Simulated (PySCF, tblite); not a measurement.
**C4H11BO4Si: geometry, infrared bands and NMR shifts**

Wanted: the infrared bands and NMR shifts of C4H11BO4Si (`COB(CC(=O)O[SiH3])OC`), by calculation.

Programs: tblite 0.8.0 and PySCF 2.14.0, with density-fitted response routines of our own. Each step states its level of theory. These are calculated values for one molecule in the gas phase, unless marked as measured. Atoms count from 0, in the outputs and in this text.

**1. Starting geometry**

21 atoms, charge 0, multiplicity 1; geometry from: force field or distance geometry start.

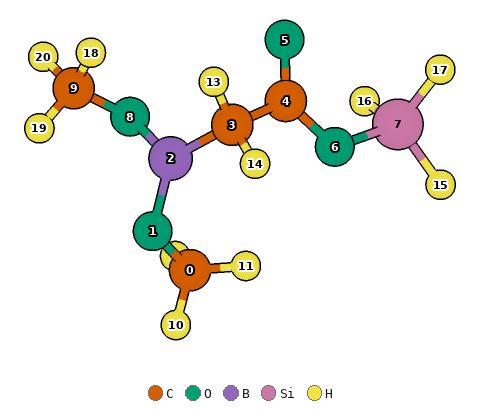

As it starts; carbon orange, oxygen teal, boron purple, silicon pink, hydrogen yellow, atoms numbered.

**2. Optimising the geometry with GFN2-xTB**

The job: settings as JSON, then the geometry in Å.

```
{"job": {"kind": "relax", "xc": "GFN2-xTB", "basis": "xTB"}, "charge": 0, "multiplicity": 1}
C     -1.271200    -2.135500    -0.226400
O     -1.931500    -1.153400     0.548100
B     -1.174000     0.105500     0.443900
C     -0.013200     0.453600     1.460200
C      1.284500     0.566900     0.748200
O      1.672200     1.701200     0.344700
O      2.030300    -0.580000     0.466300
Si     3.537300    -0.557100    -0.414300
O     -1.507100     1.051100    -0.640700
C     -2.526100     1.922900    -0.184600
H     -1.854500    -3.081900    -0.148400
H     -0.253400    -2.343100     0.147200
H     -1.266300    -1.848200    -1.293700
H     -0.243100     1.393300     1.994800
H      0.058700    -0.357500     2.224000
H      4.051000    -1.930600    -0.515500
H      3.296700    -0.015000    -1.761200
H      4.505900     0.275700     0.287900
H     -2.178600     2.542400     0.680300
H     -3.451100     1.373900     0.072800
H     -2.775500     2.632900    -1.006100
```

Launch:

```sh
$ OMP_NUM_THREADS=1 python probes_run.py task.json out
```

This one command runs all jobs of the session in turn.

The log of the run:

```text
step      E/eV     max force
  0    -910.81402    4.369
  1    -911.19315    4.849
  2    -911.41087    0.941
  3    -911.48369    0.672
  4    -911.56749    0.607
  5    -911.61169    0.527
  6    -911.68621    0.454
  7    -911.72684    0.496
  8    -911.77543    0.436
  9    -911.81745    0.491
 10    -911.85912    0.481
 11    -911.89203    0.378
 12    -911.92010    0.360
 13    -911.94663    0.348
 14    -911.97485    0.442
 15    -912.00234    0.397
 16    -912.02633    0.333
 17    -912.04634    0.308
 18    -912.06315    0.300
 19    -912.08021    0.338
 20    -912.10069    0.373
 21    -912.12471    0.443
 22    -912.15389    0.543
 23    -912.18834    0.502
 24    -912.22215    0.415
 25    -912.25223    0.409
 26    -912.26363    0.801
 27    -912.29781    0.509
 28    -912.32167    0.397
 29    -912.37169    0.655
 30    -912.39656    0.556
 31    -912.42080    0.386
 32    -912.46007    0.436
 33    -912.48688    0.349
 34    -912.50644    0.291
 35    -912.56490    0.522
 36    -912.58565    0.547
 37    -912.64103    0.351
 38    -912.66593    0.351
 39    -912.68758    0.347
 40    -912.70532    0.303
 41    -912.72369    0.282
 42    -912.74277    0.358
 43    -912.76452    0.506
 44    -912.78822    0.456
 45    -912.80969    0.354
 46    -912.82486    0.241
 47    -912.83265    0.183
 48    -912.83825    0.181
 49    -912.84302    0.139
 50    -912.84824    0.171
 51    -912.85314    0.210
 52    -912.85819    0.190
 53    -912.86339    0.176
 54    -912.86903    0.189
 55    -912.87476    0.158
 56    -912.88007    0.150
 57    -912.88412    0.115
 58    -912.88716    0.118
 59    -912.88961    0.147
 60    -912.89198    0.138
 61    -912.89424    0.085
 62    -912.89584    0.078
 63    -912.89687    0.074
 64    -912.89754    0.057
 65    -912.89804    0.060
 66    -912.89854    0.049
 67    -912.89902    0.044
 68    -912.89941    0.044
 69    -912.89970    0.036
 70    -912.89999    0.039
 71    -912.90034    0.042
 72    -912.90080    0.050
 73    -912.90145    0.064
 74    -912.90231    0.075
 75    -912.90335    0.076
 76    -912.90439    0.086
 77    -912.90533    0.073
 78    -912.90631    0.070
 79    -912.90762    0.080
 80    -912.90929    0.088
 81    -912.91096    0.087
 82    -912.91238    0.079
 83    -912.91358    0.093
 84    -912.91480    0.092
 85    -912.91609    0.076
 86    -912.91717    0.074
 87    -912.91800    0.062
 88    -912.91883    0.067
 89    -912.91991    0.077
 90    -912.92110    0.105
 91    -912.92195    0.049
 92    -912.92254    0.044
 93    -912.92283    0.042
 94    -912.92316    0.039
 95    -912.92366    0.056
 96    -912.92425    0.074
 97    -912.92474    0.062
 98    -912.92512    0.049
 99    -912.92541    0.048
100    -912.92569    0.040
101    -912.92598    0.041
102    -912.92625    0.033
103    -912.92642    0.025
104    -912.92651    0.017
105    -912.92657    0.017
106    -912.92662    0.018
107    -912.92667    0.017
108    -912.92672    0.017
109    -912.92678    0.031
110    -912.92685    0.018
111    -912.92693    0.020
112    -912.92700    0.021
113    -912.92709    0.025
114    -912.92716    0.023
115    -912.92724    0.018
116    -912.92731    0.016
117    -912.92738    0.016
118    -912.92744    0.018
119    -912.92750    0.016
120    -912.92755    0.015
121    -912.92759    0.014
122    -912.92764    0.015
123    -912.92769    0.017
124    -912.92774    0.016
125    -912.92778    0.016
126    -912.92783    0.017
127    -912.92788    0.017
128    -912.92794    0.024
129    -912.92801    0.022
130    -912.92808    0.016
131    -912.92815    0.019
132    -912.92823    0.023
133    -912.92831    0.024
134    -912.92841    0.026
135    -912.92856    0.029
136    -912.92880    0.039
137    -912.92913    0.048
138    -912.92945    0.040
139    -912.92970    0.039
140    -912.92983    0.024
141    -912.92995    0.027
142    -912.93003    0.024
143    -912.93013    0.021
144    -912.93022    0.023
145    -912.93031    0.019
146    -912.93038    0.018
147    -912.93047    0.022
148    -912.93058    0.026
149    -912.93068    0.042
150    -912.93074    0.037
151    -912.93091    0.021
152    -912.93104    0.019
153    -912.93130    0.047
154    -912.93157    0.058
155    -912.93186    0.061
156    -912.93219    0.046
157    -912.93246    0.040
158    -912.93277    0.043
159    -912.93306    0.046
160    -912.93336    0.044
161    -912.93351    0.095
162    -912.93370    0.030
163    -912.93382    0.027
164    -912.93393    0.031
165    -912.93399    0.020
166    -912.93403    0.015
167    -912.93405    0.017
168    -912.93407    0.015
169    -912.93409    0.010
170    -912.93411    0.012
171    -912.93413    0.010
172    -912.93415    0.012
173    -912.93418    0.012
174    -912.93421    0.014
175    -912.93425    0.016
176    -912.93430    0.017
177    -912.93436    0.015
178    -912.93444    0.016
179    -912.93450    0.016
180    -912.93455    0.017
181    -912.93459    0.023
182    -912.93463    0.016
183    -912.93470    0.015
184    -912.93474    0.016
185    -912.93481    0.018
186    -912.93486    0.021
187    -912.93495    0.026
188    -912.93506    0.027
189    -912.93520    0.049
190    -912.93532    0.024
191    -912.93547    0.037
192    -912.93562    0.047
193    -912.93582    0.022
194    -912.93591    0.027
195    -912.93604    0.031
196    -912.93614    0.035
197    -912.93621    0.034
198    -912.93631    0.025
199    -912.93642    0.018
200    -912.93650    0.015
201    -912.93656    0.013
202    -912.93661    0.012
203    -912.93664    0.012
204    -912.93666    0.009
```

The steps of the relaxation: (not every step is listed)

| step | energy from step 0 (eV) | largest force (eV/Å) |
| --- | --- | --- |
| 0 | 0.0000 | 4.3686 |
| 1 | -0.3791 | 4.8486 |
| 2 | -0.5969 | 0.9411 |
| 3 | -0.6697 | 0.6719 |
| 4 | -0.7535 | 0.6073 |
| 5 | -0.7977 | 0.5267 |
| 6 | -0.8722 | 0.4540 |
| 7 | -0.9128 | 0.4962 |
| 8 | -0.9614 | 0.4364 |
| 27 | -1.4838 | 0.5089 |
| 46 | -2.0108 | 0.2410 |
| 65 | -2.0840 | 0.0604 |
| 84 | -2.1008 | 0.0916 |
| 103 | -2.1124 | 0.0245 |
| 122 | -2.1136 | 0.0151 |
| 141 | -2.1159 | 0.0269 |
| 160 | -2.1193 | 0.0441 |
| 179 | -2.1205 | 0.0161 |
| 198 | -2.1223 | 0.0245 |
| 199 | -2.1224 | 0.0180 |
| 200 | -2.1225 | 0.0152 |
| 201 | -2.1225 | 0.0126 |
| 202 | -2.1226 | 0.0117 |
| 203 | -2.1226 | 0.0116 |
| 204 | -2.1226 | 0.0088 |

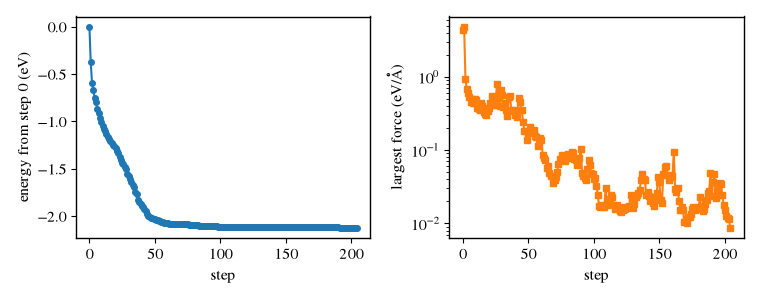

Energy and largest force along the relaxation.

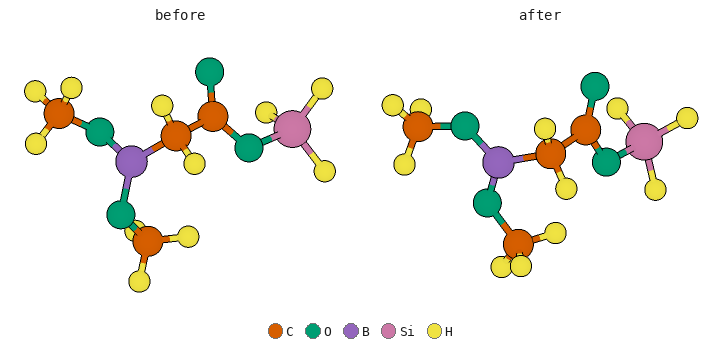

Before and after, at one scale.

Distances of close pairs at the start and the end, largest changes first:

| bond | before (Å) | after (Å) | change (Å) |
| --- | --- | --- | --- |
| B2–O8 | 1.477 | 1.343 | -0.134 |
| O1–B2 | 1.473 | 1.353 | -0.120 |
| O6–Si7 | 1.746 | 1.661 | -0.084 |
| C4–O5 | 1.265 | 1.203 | -0.062 |
| C4–O6 | 1.397 | 1.336 | -0.061 |
| B2–C3 | 1.582 | 1.624 | +0.043 |
| C9–H18 | 1.119 | 1.090 | -0.029 |
| C3–H14 | 1.116 | 1.089 | -0.028 |

The next job starts from the end point, and lists it.

**3. Vibrational analysis with GFN2-xTB**

The job: settings as JSON, then the geometry in Å.

```
{"job": {"kind": "ir", "xc": "GFN2-xTB", "basis": "xTB"}, "charge": 0, "multiplicity": 1}
C     -1.066917    -1.968596    -0.159235
O     -1.526154    -0.635946    -0.179376
B     -1.064362     0.366569     0.602547
C      0.136310     0.220574     1.686443
C      1.425731     0.459017     0.971872
O      2.043755     1.490793     0.953985
O      1.851394    -0.604936     0.285331
Si     3.232558    -0.494835    -0.631461
O     -1.613203     1.588313     0.503060
C     -2.645811     1.908011    -0.407117
H     -1.395461    -2.470227     0.755265
H      0.021404    -2.012789    -0.221781
H     -1.504674    -2.472223    -1.021851
H      0.023108     0.972939     2.463001
H      0.148260    -0.777327     2.121827
H      3.230379    -1.864220    -1.133419
H      3.048154     0.504128    -1.675678
H      4.368559    -0.197367     0.230167
H     -3.229693     2.717792     0.031387
H     -3.283034     1.043176    -0.597518
H     -2.209223     2.244097    -1.349892
```

The log of the run:

```text
mode    cm-1     km/mol
  1       8.2      0.43
  2      23.5      0.74
  3      56.5      0.34
  4      60.3      0.80
  5      99.5      2.70
  6     105.4      5.10
  7     119.4      2.88
  8     148.9      0.79
  9     165.2      5.75
 10     178.6      7.96
 11     191.0      3.48
 12     209.8      2.01
 13     352.2      1.87
 14     383.7     10.50
 15     489.1     24.55
 16     526.7     19.91
 17     573.2     13.09
 18     606.9     60.67
 19     629.3     46.81
 20     672.6     30.27
 21     752.5    160.79
 22     758.1    120.82
 23     776.8    158.64
 24     786.3     17.17
 25     797.8    497.11
 26     856.4     30.13
 27     972.9     42.06
 28    1024.3     24.06
 29    1035.6    124.55
 30    1074.8     54.68
 31    1123.3     40.48
 32    1130.0      1.80
 33    1141.4     45.77
 34    1152.8     13.15
 35    1160.8    439.93
 36    1199.1     61.75
 37    1248.7    398.98
 38    1296.0    581.94
 39    1399.3     20.76
 40    1412.6     40.75
 41    1432.8     11.18
 42    1461.8      4.60
 43    1472.1      8.43
 44    1473.5      2.61
 45    1476.5      2.87
 46    1756.2    439.56
 47    2311.0    306.90
 48    2314.9    337.41
 49    2325.7     94.99
 50    2946.8     34.75
 51    2964.0     27.13
 52    2980.2     24.97
 53    2985.8     11.77
 54    2991.5     22.02
 55    2994.2     21.20
 56    3004.8     12.22
 57    3036.9     10.66
```

Which atoms move in the most intense modes:

| cm⁻¹ | km/mol | atoms |
| --- | --- | --- |
| 752 | 160.8 | H15 55 %, H16 19 %, H17 16 % |
| 798 | 497.1 | H15 38 %, H17 23 %, H16 23 %, Si7 12 % |
| 1161 | 439.9 | C3 24 %, H14 24 %, C4 17 %, H13 10 % |
| 1249 | 399.0 | C4 26 %, B2 24 %, O1 19 % |
| 1296 | 581.9 | B2 53 %, O8 21 % |
| 1756 | 439.6 | C4 62 %, O5 36 % |
| 2311 | 306.9 | H15 92 % |
| 2315 | 337.4 | H16 60 %, H17 34 % |

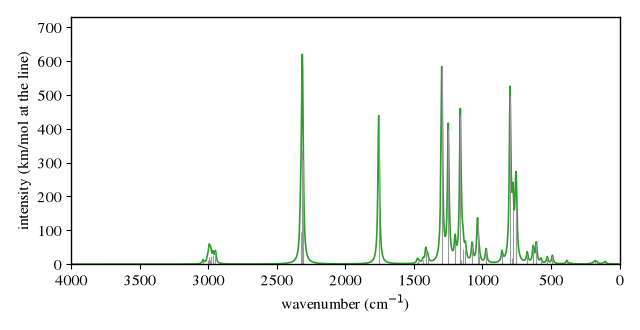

The infrared spectrum from these modes, unscaled. Lines are broadened to a width of 14 cm⁻¹ (Lorentzian).

**4. Nuclear shieldings: PBE0/pcSseg-1**

Settings changed since step 3:

```diff
@@ -1,2 +1,2 @@
-{"job": {"kind": "ir", "xc": "GFN2-xTB", "basis": "xTB"}, "charge": 0, "multiplicity": 1}
+{"job": {"kind": "nmr", "xc": "PBE0", "basis": "pcSseg-1"}, "charge": 0, "multiplicity": 1}
 C     -1.066917    -1.968596    -0.159235
```

With the program's defaults for keys left out, this is: GIAO PBE0/pcSseg-1 NMR shielding, non-relativistic, gas phase.

The log of the run:

```text
coarse grid: 18224 points
cycle   1  E = -773.3473856740  dE =  1.493e+00  |g| = 1.175e+00  |ddm| = 3.975e+00
cycle   2  E = -772.9262931518  dE =  4.211e-01  |g| = 1.927e+00  |ddm| = 2.024e+00
cycle   3  E = -773.5787577608  dE = -6.525e-01  |g| = 3.020e-01  |ddm| = 1.402e+00
cycle   4  E = -773.5945006209  dE = -1.574e-02  |g| = 1.048e-01  |ddm| = 2.570e-01
cycle   5  E = -773.5962328908  dE = -1.732e-03  |g| = 2.667e-02  |ddm| = 7.042e-02
cycle   6  E = -773.5963868331  dE = -1.539e-04  |g| = 5.274e-03  |ddm| = 2.243e-02
cycle   7  E = -773.5963924844  dE = -5.651e-06  |g| = 1.193e-03  |ddm| = 3.989e-03
final grid: 171896 points
cycle   8  E = -773.6939309034  dE = -3.834e-05  |g| = 1.588e-02  |ddm| = 2.876e-02
cycle   9  E = -773.6938631272  dE =  6.778e-05  |g| = 2.521e-02  |ddm| = 2.285e-02
cycle  10  E = -773.6939746915  dE = -1.116e-04  |g| = 3.014e-03  |ddm| = 1.503e-02
cycle  11  E = -773.6939763644  dE = -1.673e-06  |g| = 5.306e-04  |ddm| = 2.059e-03
cycle  12  E = -773.6939764125  dE = -4.809e-08  |g| = 1.465e-04  |ddm| = 4.441e-04
cycle  13  E = -773.6939764169  dE = -4.347e-09  |g| = 2.895e-05  |ddm| = 1.133e-04
cycle  14  E = -773.6939764171  dE = -1.733e-10  |g| = 8.342e-06  |ddm| = 3.114e-05
converged SCF energy = -773.6939764171

GIAO shielding tensors (ppm)
atom      isotropic    diamagn.    paramagn.     s11        s22        s33       span
  0 C      131.549     246.800    -115.252    106.104    106.240    182.302     76.198
  1 O      227.706     397.205    -169.499     62.534    276.148    344.437    281.904
  2 B       75.151     197.407    -122.256     64.731     74.799     85.923     21.191
  3 C      158.305     255.036     -96.732    136.921    149.678    188.315     51.394
  4 C        8.405     254.042    -245.636    -94.678     45.340     74.554    169.231
  5 O     -120.624     402.377    -523.001   -375.502   -235.262    248.892    624.394
  6 O      145.349     403.039    -257.691      5.975    196.269    233.802    227.827
  7 Si     391.872     880.863    -488.992    357.593    369.029    448.993     91.399
  8 O      224.787     395.844    -171.057     98.184    245.847    330.330    232.146
  9 C      133.463     242.925    -109.462    103.657    113.764    182.967     79.309
 10 H       27.846      29.900      -2.054     24.444     25.416     33.678      9.234
 11 H       26.811      32.887      -6.075     21.489     27.727     31.217      9.728
 12 H       27.723      29.647      -1.924     23.701     25.974     33.494      9.793
 13 H       29.618      31.515      -1.897     26.533     27.752     34.569      8.036
 14 H       29.408      32.750      -3.342     27.449     28.529     32.245      4.797
 15 H       27.273      30.058      -2.785     23.735     26.394     31.689      7.954
 16 H       26.903      30.661      -3.757     23.504     25.519     31.687      8.184
 17 H       26.832      28.622      -1.790     23.431     25.001     32.066      8.635
 18 H       27.967      27.072       0.895     23.632     25.975     34.294     10.662
 19 H       27.428      29.205      -1.777     22.832     26.857     32.595      9.762
 20 H       28.052      29.937      -1.885     23.925     25.979     34.253     10.327
```

Run time: 2.3 min. Hardware: 1 thread of Intel Xeon at 2.50GHz, shared host; peak memory 1.1 GiB.

Shifts follow as δ = σ(reference) − σ, with reference shieldings (ppm) from runs at the same level and on the same kind of geometry: 1H TMS 31.72, 13C TMS 186.9, 29Si TMS 349.2, 17O H2O 336.1, 11B BF3·OEt2 100.1. The references are single molecules in the gas phase, so shifts against H2O, NH3, PH3, H3PO4 or CFCl3 are not on the usual liquid scales and can be off by tens of ppm. Atoms listed in one row are averaged.

| atoms | environment | σ (ppm) | δ (ppm) | δ scaled to CDCl3 |
| --- | --- | --- | --- | --- |
| C4 | carbonyl carbon | 8.4 | 178.5 | 172.3 |
| C0, C9 | methyl carbon bonded to O | 132.5 | 54.4 | 51.2 |
| C3 | sp3 CH2 bonded to B, α to a carbonyl | 158.3 | 28.6 | 26.0 |
| H15, H16, H17 | hydrogen on a silicon bonded to O | 27.00 | 4.71 | – |
| H10, H11, H12, H18, H19, H20 | hydrogen on a methyl carbon bonded to O | 27.64 | 4.08 | 3.95 |
| H13, H14 | hydrogen on an sp3 CH2 bonded to B, α to a carbonyl | 29.51 | 2.20 | 2.18 |
| O5 | carbonyl oxygen | -120.6 | 456.7 | – |
| O6 | oxygen bonded to C, Si | 145.3 | 190.7 | – |
| O1, O8 | oxygen bonded to C, B | 226.2 | 109.8 | – |
| B2 | boron bonded to C, 2 O | 75.2 | 24.9 | – |
| Si7 | silicon bonded to O, 3 H | 391.9 | -42.7 | – |

The scaled column applies a straight-line fit of computed shieldings to shifts measured in CDCl3 (root-mean-square error 0.16 ppm for H, 1.9 ppm for C).

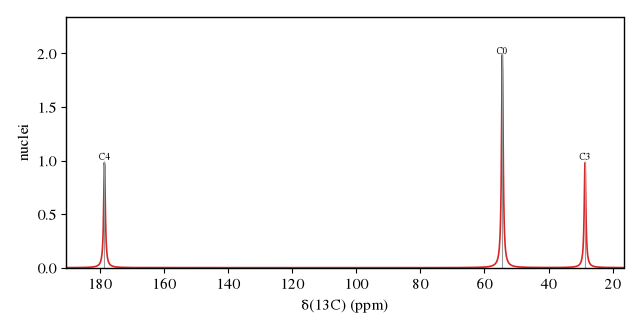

13C lines at the computed shifts, without couplings. Lines are broadened to a width of 0.60 ppm (Lorentzian).

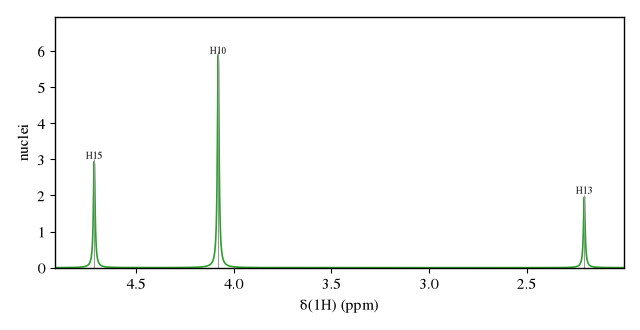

1H lines at the computed shifts, without couplings. Lines are broadened to a width of 0.01 ppm (Lorentzian).

The run also stored atomic charges by several schemes (e):

| atoms | Mulliken | IAO | Hirshfeld | ESP fit |
| --- | --- | --- | --- | --- |
| C0, C9 | -0.03 | -0.20 | -0.03 | -0.16 |
| O1, O8 | -0.51 | -0.40 | -0.17 | -0.43 |
| B2 | 0.66 | 0.50 | 0.25 | 0.88 |
| C3 | -0.39 | -0.48 | -0.15 | -0.81 |
| C4 | 0.40 | 0.54 | 0.22 | 0.87 |
| O5 | -0.40 | -0.46 | -0.25 | -0.56 |
| O6 | -0.59 | -0.60 | -0.18 | -0.48 |
| Si7 | 0.68 | 0.85 | 0.38 | 0.55 |

Mulliken charges:

C0 -0.04; O1 -0.52; B2 0.66; C3 -0.39; C4 0.40; O5 -0.40; O6 -0.59; Si7 0.68; O8 -0.49; C9 -0.01; H10 0.10; H11 0.14; H12 0.12; H13 0.16; H14 0.15; H15 -0.12; H16 -0.09; H17 -0.09; H18 0.12; H19 0.11; H20 0.11

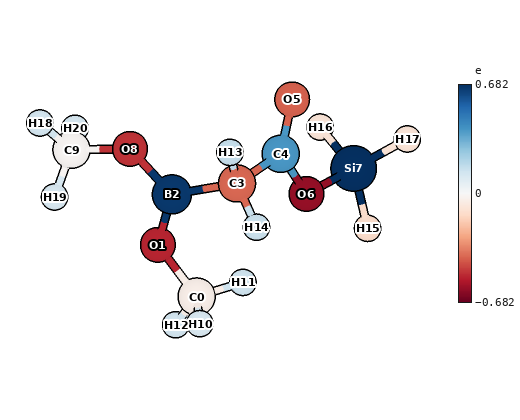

Mulliken charges, as colours on the atoms.

Mayer bond orders: C0–O1 0.88, O1–B2 1.17, B2–C3 0.86, C3–C4 1.02, C4–O5 1.94, C4–O6 1.04, O6–Si7 0.83, B2–O8 1.23, O8–C9 0.88.

**5. What came out**

| quantity | value |
| --- | --- |
| strongest single infrared mode (GFN2-xTB) | 1296 cm⁻¹, 582 km/mol |
| zero-point energy (GFN2-xTB) | 95.2 kcal/mol |
| 13C shifts against TMS (PBE0/pcSseg-1, means over atoms taken as alike) | 178.5, 54.4, 28.6 ppm |
| 1H shifts against TMS (PBE0/pcSseg-1, means over atoms taken as alike) | 4.71, 4.08, 2.20 ppm |
| 17O shifts against H2O (PBE0/pcSseg-1, means over atoms taken as alike) | 456.7, 190.7, 109.8 ppm |
| 11B shifts against BF3·OEt2 (PBE0/pcSseg-1) | 24.9 ppm |
| 29Si shifts against TMS (PBE0/pcSseg-1) | -42.7 ppm |

In words: The optimisation took 204 steps and gained 2.123 eV; among the close pairs (by a distance rule), B2–O8 changed most, from 1.477 to 1.343 Å. All 57 modes are real, so the xTB geometry is a minimum. The strongest single mode, at 1296 cm⁻¹, moves mainly B2. Unscaled tight-binding wavenumbers are off by several per cent, some by more. Its intensities can rank the bands wrongly. At PBE0/pcSseg-1: Shielding is most anisotropic at O5 (span 624 ppm, paramagnetic term -523 ppm).
